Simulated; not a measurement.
# 1T-MgF2 monolayer in a perpendicular field

Aim: how the 1T-MgF2 monolayer screens a field along its normal, and what the field does to its bands. A positive field points along +c.

Method: plane-wave DFT, PBE-D3(BJ), built-in PAW, in the first sound run; inputs show where later runs differ.

### 1. Starting point

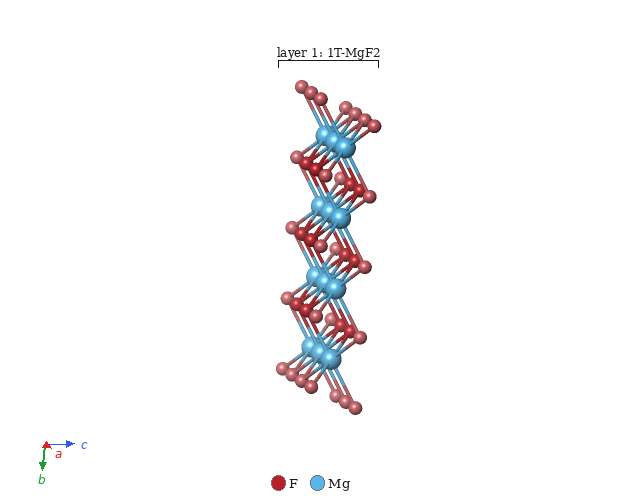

The starting structure, seen from the side, with the c axis across the page (fluorine red, magnesium blue). 2×3×1 cells are drawn. Some periodic images of atoms are drawn too.

The cell holds 3 atoms: 2 F and 1 Mg. Cell: a = 3.100 Å, b = 3.100 Å, c = 34.589 Å, α = 90.0°, β = 90.0°, γ = 120.0°. Vacuum lies along c.

Coordinates:

```cif
data_structure
_symmetry_space_group_name_H-M 'P 1'
_symmetry_Int_Tables_number 1
_cell_length_a 3.1000
_cell_length_b 3.1000
_cell_length_c 34.5889
_cell_angle_alpha 90.000
_cell_angle_beta 90.000
_cell_angle_gamma 120.000
_cell_volume 287.87
loop_
_atom_site_label
_atom_site_type_symbol
_atom_site_fract_x
_atom_site_fract_y
_atom_site_fract_z
_atom_site_occupancy
F1 F 0.66667 0.33333 0.47414 1
Mg2 Mg 0.00000 0.00000 0.50000 1
F3 F 0.33333 0.66667 0.52586 1
```

### 2. Relaxation

The starting cell is a guess, so the in-plane lattice and the atoms are relaxed first, with the slab cut off from its images along the normal.

Contents of input.yaml:

```yaml
crystal:
  lattice:
    - [3.1, 0.0, 0.0]
    - [-1.55, 2.6846787517, 0.0]
    - [0.0, 0.0, 34.5888543835]
  atoms:
    - { symbol: F, position: [0.6666666667, 0.3333333333, 0.4741411733] }
    - { symbol: Mg, position: [0.0, 0.0, 0.5] }
    - { symbol: F, position: [0.3333333333, 0.6666666667, 0.5258588267] }
  periodic: [true, true, false]
kpoints:
  mp_grid: { grid: [12, 12, 1] }
hamiltonian:
  xc: pbe
  dispersion: d3bj
scf:
  occupations: { method: fermi_dirac, width: 0.05 }
  convergence: { dr2_threshold: 1.0e-09 }
relax:
  f_tol: 0.004
  max_steps: 90
  cell: {}
output:
  write_potential: true
  write_density: true
  volumetric_format: npy
```

On the command line:

```sh
$ dft run input.yaml --threads 2 --pin off --max-ram 3072MiB --backend cpu --events-out ev --progress --plain --runs-dir out
```

Numbers of over 12 decimals in the logs are rounded to 6 here.

What it wrote:

```text
Warning: relax.cell: scf.convergence.dr2_threshold = 1e-9 eV is looser than the 2.15862920333e-10 eV advised for a relaxation that steers and ends on the stress (1e-10 eV for each atom of the cell: 3, times the square of relax.cell.stress_2d_tol = 0.05 N/m over 11.8 Å (the atoms' height at the walk's start and 5 Å past either face), 4.241e-2 GPa, over a crystal's default 0.05). What an SCF threshold leaves in a stress goes as its square root, and in the free energy as the threshold itself, and one threshold admits the most on a small cell: [figures from the program's tests cut] Set scf.convergence.dr2_threshold to 2.15862920333e-10 eV or tighter. [rest of the remark cut]
Engine: dft, x86_64-unknown-linux-gnu
Pseudopotentials: kind: paw
Pseudopotential: F, paw, valence charge 7, recommended cutoff 420 eV (normal), F.paw
Pseudopotential: Mg, paw, valence charge 10, recommended cutoff 420 eV (normal), Mg.paw
Functional definition: PBE
  parameter kappa = 0.804
  parameter beta = 0.066725
  exchange = pbe_x(kappa = kappa, mu = beta*pi^2/3)
  correlation = pbe_c(beta = beta)
Crystal: 3 atoms, lattice volume = 287.866 Å³
Basis set: ecut = 420 eV, 5587 PW (Γ), exchange–correlation on 48×48×480 points (8 copies of the dense FFT grid, shifted against one another)
Bands: 16, of which v1, the nominal top of the filled ones, is band 12 counted from 1 (11 counted from 0)
Symmetry: 12 space group operations
Space group: P-3m1 (ITA 164), of the structure as read, at distance tolerance 6.6e-5 Å
k-points: 19 of 144
Non-local potential: F, projectors of the file, l = 0: 2, l = 1: 2, l = 2: 1
Non-local potential: Mg, projectors of the file, l = 0: 3, l = 1: 2, l = 2: 1
PAW form: soft (Blöchl's): semilocal exchange-correlation on the pseudo side does not see the compensation charge
PAW one-centre angular grid: F, 110 points (default); XC on 64 Gauss nodes
PAW one-centre angular grid: Mg, 110 points (default); XC on 64 Gauss nodes
Initial density: superposition of atomic densities (neutral atoms: chi_scale 0, normalization atom), corrected by the library's trained network
Initial wavefunctions: pseudopotential atomic-orbital guess
Functional: x = pbe(κ = 0.804, μ = 0.219515), c = pbe(β = 0.066725)
SCF iter   1: F=—  HF=-3545.455622 eV  |F-HF|=—  |Δ(HF+E_count)|=         —  Δρ=5.52e-4  dr2=1.62e-3  ethr=1.77e-3  ⟨swp⟩=8.4  Hψ=2025  notcnv=0
preconditioner: auto → Resta (q_TF=auto, 1.803 Å⁻¹)  ε∞=1.3  [insulator: Δε(μ)=7.483 eV  Ē_g=17.444 eV  σ=0.050 eV  W_gap=1.00  n_scr=18 (ndim 8)  ℏωp=8.8 eV  f_vac=0.861  D(μ)=0.00/eV (n_scr^D=0)  ε∞_Penn≈1.3  vacuum switching on, ρ_ref=2.2e-2 e/Å³]
SCF iter   2: F=—  HF=-3545.455670 eV  |F-HF|=—  |Δ(HF+E_count)|=   4.80e-5  Δρ=2.21e-4  dr2=2.48e-4  ethr=6.75e-6  ⟨swp⟩=4.2  Hψ=954  notcnv=0
SCF iter   3: F=—  HF=-3545.455615 eV  |F-HF|=—  |Δ(HF+E_count)|=   5.45e-5  Δρ=6.71e-5  dr2=1.26e-5  ethr=1.03e-6  ⟨swp⟩=2.2  Hψ=499  notcnv=0
SCF iter   4: F=—  HF=-3545.455628 eV  |F-HF|=—  |Δ(HF+E_count)|=   1.31e-5  Δρ=5.83e-5  dr2=5.22e-6  ethr=5.26e-8  ⟨swp⟩=3.0  Hψ=603  notcnv=0
SCF iter   5: F=—  HF=-3545.455631 eV  |F-HF|=—  |Δ(HF+E_count)|=   3.25e-6  Δρ=5.73e-6  dr2=4.13e-8  ethr=2.18e-8  ⟨swp⟩=2.3  Hψ=493  notcnv=0
SCF iter   6: F=—  HF=-3545.455656 eV  |F-HF|=—  |Δ(HF+E_count)|=   2.42e-5  Δρ=1.29e-6  dr2=1.90e-9  ethr=1.72e-10  ⟨swp⟩=3.2  Hψ=644  notcnv=0
SCF iter   7: F=-3545.455656 eV  HF=-3545.455656 eV  |F-HF|=3.07e-10  |Δ(HF+E_count)|=   1.68e-8  Δρ=5.30e-7  dr2=3.28e-10  ethr=4.17e-12  ⟨swp⟩=10.6  Hψ=2054  notcnv=0
SCF 1 converged in 7 iterations: F = -3545.455656 eV  dr2 = 3.28e-10
  greatest PAW one-centre occupation: 1.000 electrons in one spin orbital (limit 2), on the Mg atom at site 1 (counted from 0), in its partial waves of l = 0
relax step   1: F+E_penalty+E_count = -3545.45565566 eV  Δ(F+E_penalty+E_count) = +0.000e0 eV  max|allowed force component| = 5.291e-1 eV/Å  Δτ_max = 0.0000 Å  P = +1.092 N/m  Ω = 287.866 Å³  fix = [c, alpha, beta]  reactions: c +0.000 N/m  (7 SCF iters, accepted)
Crystal: 3 atoms, lattice volume = 285.503 Å³
Basis set: ecut = 420 eV, 5551 PW (Γ), exchange–correlation on 48×48×480 points (8 copies of the dense FFT grid, shifted against one another)
Initial density: handed on by an earlier stage of this run
Initial wavefunctions: those handed on with the density
iter 1 solved again at ethr=3.53e-5 eV; its pass at ethr=3.10e-3 eV (dr2=8.47e-3 eV) is discarded
SCF iter   1: F=—  HF=-3545.482681 eV  |F-HF|=—  |Δ(HF+E_count)|=         —  Δρ=1.50e-3  dr2=8.61e-3  ethr=3.53e-5  ⟨swp⟩=2.5  Hψ=2096  notcnv=0
preconditioner: auto → Resta (q_TF=auto, 1.806 Å⁻¹)  ε∞=1.3  [insulator: Δε(μ)=7.511 eV  Ē_g=17.563 eV  σ=0.050 eV  W_gap=1.00  n_scr=18 (ndim 8)  ℏωp=8.8 eV  f_vac=0.860  D(μ)=0.00/eV (n_scr^D=0)  ε∞_Penn≈1.3  vacuum switching on, ρ_ref=2.2e-2 e/Å³]
SCF iter   2: F=—  HF=-3545.479046 eV  |F-HF|=—  |Δ(HF+E_count)|=   3.63e-3  Δρ=4.81e-4  dr2=6.67e-4  ethr=3.53e-5  ⟨swp⟩=2.3  Hψ=481  notcnv=0
SCF iter   3: F=—  HF=-3545.478807 eV  |F-HF|=—  |Δ(HF+E_count)|=   2.39e-4  Δρ=1.65e-4  dr2=2.70e-5  ethr=2.78e-6  ⟨swp⟩=2.8  Hψ=496  notcnv=0
SCF iter   4: F=—  HF=-3545.478796 eV  |F-HF|=—  |Δ(HF+E_count)|=   1.14e-5  Δρ=6.03e-5  dr2=3.97e-6  ethr=1.13e-7  ⟨swp⟩=2.6  Hψ=519  notcnv=0
SCF iter   5: F=—  HF=-3545.478793 eV  |F-HF|=—  |Δ(HF+E_count)|=   2.54e-6  Δρ=1.94e-5  dr2=3.48e-7  ethr=1.66e-8  ⟨swp⟩=2.7  Hψ=523  notcnv=0
SCF iter   6: F=—  HF=-3545.478822 eV  |F-HF|=—  |Δ(HF+E_count)|=   2.93e-5  Δρ=3.42e-6  dr2=1.06e-8  ethr=1.45e-9  ⟨swp⟩=2.8  Hψ=568  notcnv=0
SCF iter   7: F=-3545.478822 eV  HF=-3545.478822 eV  |F-HF|=1.57e-10  |Δ(HF+E_count)|=   3.03e-8  Δρ=3.28e-7  dr2=1.84e-10  ethr=4.17e-12  ⟨swp⟩=10.5  Hψ=2060  notcnv=0
SCF 2 converged in 7 iterations: F = -3545.478822 eV  dr2 = 1.84e-10
relax step   2: F+E_penalty+E_count = -3545.47882235 eV  Δ(F+E_penalty+E_count) = -2.317e-2 eV  max|allowed force component| = 2.064e-1 eV/Å  Δτ_max = 0.0351 Å  P = +0.698 N/m  Ω = 285.503 Å³  energy of the carried Pulay correction = +1.181e-3 eV  fix = [c, alpha, beta]  reactions: c +0.000 N/m  (7 SCF iters, accepted)
Crystal: 3 atoms, lattice volume = 285.490 Å³
iter 1 solved again at ethr=1.11e-5 eV; its pass at ethr=3.10e-3 eV (dr2=2.67e-3 eV) is discarded
SCF iter   1: F=—  HF=-3545.484017 eV  |F-HF|=—  |Δ(HF+E_count)|=         —  Δρ=8.50e-4  dr2=2.63e-3  ethr=1.11e-5  ⟨swp⟩=2.7  Hψ=1834  notcnv=0
preconditioner: auto → Resta (q_TF=auto, 1.806 Å⁻¹)  ε∞=1.2  [insulator: Δε(μ)=7.511 eV  Ē_g=17.618 eV  σ=0.050 eV  W_gap=1.00  n_scr=18 (ndim 8)  ℏωp=8.8 eV  f_vac=0.860  D(μ)=0.00/eV (n_scr^D=0)  ε∞_Penn≈1.2  vacuum switching on, ρ_ref=2.3e-2 e/Å³]
SCF iter   2: F=—  HF=-3545.482892 eV  |F-HF|=—  |Δ(HF+E_count)|=   1.12e-3  Δρ=2.52e-4  dr2=1.89e-4  ethr=1.10e-5  ⟨swp⟩=2.2  Hψ=476  notcnv=0
SCF iter   3: F=—  HF=-3545.482821 eV  |F-HF|=—  |Δ(HF+E_count)|=   7.09e-5  Δρ=1.28e-4  dr2=2.11e-5  ethr=7.87e-7  ⟨swp⟩=2.9  Hψ=530  notcnv=0
SCF iter   4: F=—  HF=-3545.482808 eV  |F-HF|=—  |Δ(HF+E_count)|=   1.34e-5  Δρ=3.75e-5  dr2=8.28e-7  ethr=8.78e-8  ⟨swp⟩=2.3  Hψ=472  notcnv=0
SCF iter   5: F=—  HF=-3545.482837 eV  |F-HF|=—  |Δ(HF+E_count)|=   2.95e-5  Δρ=4.06e-6  dr2=2.38e-8  ethr=3.45e-9  ⟨swp⟩=2.6  Hψ=572  notcnv=0
SCF iter   6: F=-3545.482837 eV  HF=-3545.482837 eV  |F-HF|=4.52e-10  |Δ(HF+E_count)|=   2.92e-8  Δρ=4.53e-7  dr2=2.90e-10  ethr=4.17e-12  ⟨swp⟩=8.6  Hψ=2279  notcnv=0
SCF 3 converged in 6 iterations: F = -3545.482837 eV  dr2 = 2.90e-10
relax step   3: F+E_penalty+E_count = -3545.48283718 eV  Δ(F+E_penalty+E_count) = -4.015e-3 eV  max|allowed force component| = 1.939e-2 eV/Å  Δτ_max = 0.0179 Å  P = +0.277 N/m  Ω = 285.490 Å³  energy of the carried Pulay correction = +1.187e-3 eV  fix = [c, alpha, beta]  reactions: c +0.000 N/m  (6 SCF iters, accepted)
[...]
relax step   4: F+E_penalty+E_count = -3545.48260613 eV  Δ(F+E_penalty+E_count) = +2.310e-4 eV  max|allowed force component| = 1.528e-3 eV/Å  Δτ_max = 0.0002 Å  P = +0.052 N/m  Ω = 286.606 Å³  energy of the carried Pulay correction = +6.282e-4 eV  fix = [c, alpha, beta]  reactions: c +0.000 N/m  (6 SCF iters, accepted)
[...]
relax step   5: F+E_penalty+E_count = -3545.48246693 eV  Δ(F+E_penalty+E_count) = +1.392e-4 eV  max|allowed force component| = 7.615e-5 eV/Å  Δτ_max = 0.0008 Å  P = +0.006 N/m  Ω = 286.920 Å³  energy of the carried Pulay correction = +4.714e-4 eV  fix = [c, alpha, beta]  reactions: c +0.000 N/m  (5 SCF iters, accepted)
Initial wavefunctions: pseudopotential atomic-orbital guess (no wavefunctions were taken with the density)
iter 1 solved again at ethr=6.75e-8 eV; its pass at ethr=3.10e-3 eV (dr2=1.62e-5 eV) is discarded
SCF iter   1: F=—  HF=-3545.481984 eV  |F-HF|=—  |Δ(HF+E_count)|=         —  Δρ=1.33e-5  dr2=7.01e-8  ethr=6.75e-8  ⟨swp⟩=6.3  Hψ=3584  notcnv=0
preconditioner: auto → Resta (q_TF=auto, 1.804 Å⁻¹)  ε∞=1.2  [insulator: Δε(μ)=7.501 eV  Ē_g=17.662 eV  σ=0.050 eV  W_gap=1.00  n_scr=18 (ndim 8)  ℏωp=8.8 eV  f_vac=0.860  D(μ)=0.00/eV (n_scr^D=0)  ε∞_Penn≈1.2  vacuum switching on, ρ_ref=2.3e-2 e/Å³]
SCF iter   2: F=—  HF=-3545.482004 eV  |F-HF|=—  |Δ(HF+E_count)|=   2.00e-5  Δρ=5.78e-6  dr2=1.70e-8  ethr=2.92e-10  ⟨swp⟩=3.3  Hψ=681  notcnv=0
SCF iter   3: F=—  HF=-3545.482004 eV  |F-HF|=—  |Δ(HF+E_count)|=   1.75e-8  Δρ=2.29e-6  dr2=3.33e-9  ethr=7.10e-11  ⟨swp⟩=2.3  Hψ=454  notcnv=0
SCF iter   4: F=-3545.482004 eV  HF=-3545.482004 eV  |F-HF|=4.91e-11  |Δ(HF+E_count)|=   1.14e-9  Δρ=2.90e-7  dr2=8.60e-11  ethr=4.17e-12  ⟨swp⟩=16.0  Hψ=2507  notcnv=0
SCF 6 converged in 4 iterations: F = -3545.482004 eV  dr2 = 8.60e-11
relax step   6: F+E_penalty+E_count = -3545.48200383 eV  Δ(F+E_penalty+E_count) = +4.631e-4 eV  max|allowed force component| = 1.128e-4 eV/Å  Δτ_max = 0.0000 Å  P = -0.008 N/m  Ω = 286.920 Å³  fix = [c, alpha, beta]  reactions: c -0.000 N/m  stress off target by 8.05e-3 N/m on what of the cell is left free  SCF on the basis re-selected at this cell (its energy is not comparable with the rows above)  (4 SCF iters)
basis re-selected at this cell: Δ(F+E_penalty+E_count) = +4.631e-4 eV, ΔP = -0.014 N/m vs the last step (what re-selecting the basis moved, of the pressure what is left beyond the Pulay correction that the steps carried, after the strain that the cell walked since its last selection, with what the two solves' SCF thresholds leave and, on support functions, any second-order correction that the steps lacked; it is no m [...]
WARN: The input density's exchange-correlation potential varies sharply where the density is thin. Do not read a vacuum level from v_tot or v_xc, or from such a field of the output density. On a cell that repeats whose density bears no net charge and no dipole along the vacuum's axis use v_es (v_loc + v_h of the components); under efield.dipole_correction with no amplitude use v_es + v_field, which holds any external [...]
SCF converged after 4 iterations
Free energy (F): -3545.482004 eV
Harris-Foulkes:  -3545.482004 eV  (|F-HF|=4.91e-11)
Internal energy: -3545.482004 eV  (E = F + TS)
E sigma→0 (E₀):  -3545.482004 eV
Fermi energy:    -5.936145 eV
--- Per-component energies (eV) ---
  E_band       = -694.263311
  E_kinetic    = 492.617383
  E_local      = -50925.750707  (includes V_loc(G=0)·N_el)
  E_nonlocal   = 241.653492
  E_hartree    = 24950.717121
  E_xc         = -190.161413
  E_vxc        = -243.976302  (∫ρ·V_xc dr)
  E_paw        = -693.711151  (= ΣΔE_a)
  E_vpaw       = -160.245574  (= ΣTr[D̂ρ^β])
  E_aug_tail   = 0.004182  (compensation charges beyond the density's cutoff)
  E_ewald      = 22579.389846
  E_disp       = -0.240757  (pairwise vdW)
  E_smearing   = -0.000000  (= −TS)
  E_closure    = -0.000000  (closes the sum)
  Σ components = -3545.482004   (vs F -3545.482004, Δ=0.00e0)
--- Forces (eV/Å), atoms counted from 1 ---
  atom   1  F      0.00000000    -0.00000000     0.00011279
  atom   2  Mg     0.00000000     0.00000000     0.00000000
  atom   3  F      0.00000000     0.00000000    -0.00011279
  max |Σ_I F_I| component: 0.00e0 eV/Å
--- 2D stress c σ (N/m, compression-positive) ---
       -0.008054       0.000000      -0.000000
       -0.000000      -0.008054       0.000000
       -0.000000       0.000000      -0.000000
  P = ½ c Tr σ = -0.0081 N/m
--- Band table (eV; the first three rows and the last of 19) ---
  k-point 0: bands = [... 8 lower, -10.7978, -10.1610, -10.1610, -10.0184, -2.2794, -0.7562 (-0.7562°), 0.0514, 0.1735]
  k-point 1: bands = [... 8 lower, -10.8226, -10.2663, -10.1740, -9.9376, -2.0455, -0.6152 (-0.6152°), 0.1991, 0.3194]
  k-point 2: bands = [... 8 lower, -10.8888, -10.4849, -10.2102, -9.8257, -1.4073 (-1.4073°), -0.1977 (-0.1977°), 0.6406, 0.7559]
  k-point 18: bands = [... 8 lower, -11.9348, -10.8288, -10.0454, -10.0454, 3.8588, 4.3835, 4.3835, 4.6918]
  ° read free of the cell's end (the report's vacuum.weakly_bound_levels)
--- Relaxed structure (5 steps of the walk, 5 accepted, 1 SCFs on fresh bases) ---
  F+E_penalty+E_count = -3545.48200383 eV   max|allowed force component| = 1.128e-4 eV/Å   (the final SCF, on the basis selected at the relaxed cell)
  cell:  # Å, volume = 286.9201 Å³
    - [3.094903, 0, 0]
    - [-1.547452, 2.680265, 0]
    - [0, 0, 34.5888543835]
  atoms:
    - { symbol: F, position: [0.666667, 0.333333, 0.472638] }
    - { symbol: Mg, position: [0, 0, 0.500000] }
    - { symbol: F, position: [0.333333, 0.666667, 0.527362] }
```

The job ended after 22 s (2 threads of AMD EPYC 7B13 (Zen 3), shared host; peak memory 0.56 GiB; 24 s of CPU time).

Step by step:

| step | energy less that of the first step (eV) | largest force component (eV/Å) | volume (Å³) |
| --- | --- | --- | --- |
| 1 | 0.0000 | 0.5291 | 287.87 |
| 2 | -0.0232 | 0.2064 | 285.50 |
| 3 | -0.0272 | 0.0194 | 285.49 |
| 4 | -0.0269 | 0.0015 | 286.61 |
| 5 | -0.0268 | 0.0001 | 286.92 |
| 6* | -0.0263 | 0.0001 | 286.92 |

Relaxation steps marked * repeat the geometry before them on a plane-wave basis chosen anew for their cell, so energy and pressure can jump there.

Forces are held to the 12 operations that the run works with; a distortion that breaks them can't arise in this run.

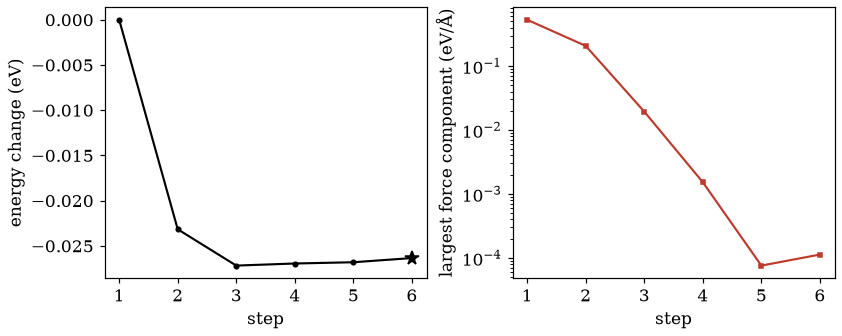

Energy and largest force along the relaxation. Stars mark steps on a basis chosen anew.

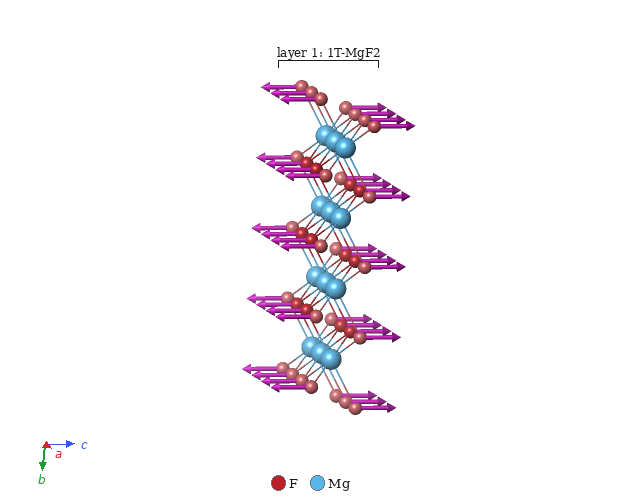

Displacements in the relaxation, exaggerated, measured against the changing cell; the longest in the cell stands for 0.05 Å. 2×3×1 cells are drawn. Some periodic images of atoms are drawn too.

| cell as run | before | after | change |
| --- | --- | --- | --- |
| a (Å) | 3.100 | 3.095 | -0.2 % |
| b (Å) | 3.100 | 3.095 | -0.2 % |

The atoms that moved most (Å, along periodic axes as changes of fractional coordinates times the final cell, across vacuum about the mean position):

| atom | dx | dy | dz | length |
| --- | --- | --- | --- | --- |
| F1 | 0.000 | 0.000 | -0.052 | 0.052 |
| F3 | 0.000 | 0.000 | 0.052 | 0.052 |

Final coordinates:

```xyz
3
Lattice="3.0949 0.0000 0.0000 -1.5475 2.6803 0.0000 0.0000 0.0000 34.5889" Properties=species:S:1:pos:R:3
F     1.5475    0.8934   16.3480
Mg    0.0000    0.0000   17.2944
F     0.0000    1.7868   18.2408
```

Numbers from this step:

- gap on the k-mesh: 7.501 eV

The lattice constant a goes from 3.100 to 3.095 Å.

(Continued in part 2 of 4.)

[Logs are printed without paths, hosts, clocks, repeated set-up lines and the standing remarks that a program may print on its own settings, such as how far it seeks lower states.]

[Hosts, paths, dates, database ids (printed as entryN), source tags and the programs' standing remarks are cut or masked in the printed files.]

[Maps of the electrostatic potential energy from the program leave out the sawtooth potential of an applied field or a dipole correction, so their vacuum need not be flat; planar profiles and work functions include it.]
